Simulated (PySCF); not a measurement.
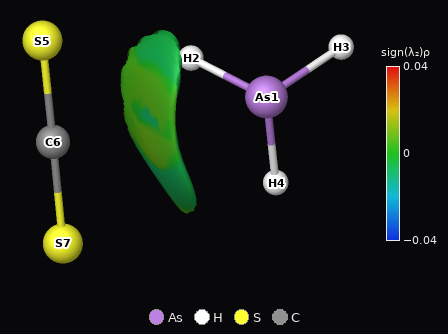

CH3AsS2, SMILES `[AsH3].S=C=S`. Non-covalent interaction surfaces between the fragments (reduced density gradient s = 0.6, coloured by sign(λ₂)ρ in a.u.; trimmed to the region between the fragments where ρ is under 0.06 a.u.). Fragment A: AsH3 (atoms 1–4); fragment B: CS2.

Computed with PySCF, BP86/def2-SVP, geometry: GFN2-xTB. GFN2-xTB bond lengths at metals and heavier atoms can be off by up to 0.1 Å and shapes distorted, which carries into these values.

Coordinates in Å:

```
As1     -1.7288    0.1142   -0.0575
H2      -1.3291    0.2875    1.3737
H3      -3.1184    0.5414    0.2975
H4      -2.1104   -1.2999    0.2397
S5       1.9064    1.4462   -0.0008
C6       1.6695   -0.0858   -0.0008
S7       1.4430   -1.6202    0.0003
```

Which interactions hold the two fragments together?

Answer. Bond critical points between the fragments: As1···S7, 3.62 Å, ρ = 0.008 a.u., a bond path close to vanishing (ellipticity 2.1). It is weak and appears green (van der Waals range). The pose is a local one from a semi-empirical search, not shown to be the most stable.

How strongly are they bound?

Answer. The counterpoise-corrected interaction energy of the frozen fragments is +2.3 kcal/mol without dispersion correction and −1.7 kcal/mol with D3(BJ). The pair geometry is semi-empirical, not a minimum at this level.

The PySCF run took 24 s on 1 thread of Arm Neoverse V2, with other jobs on the host, peak memory 0.41 GiB.
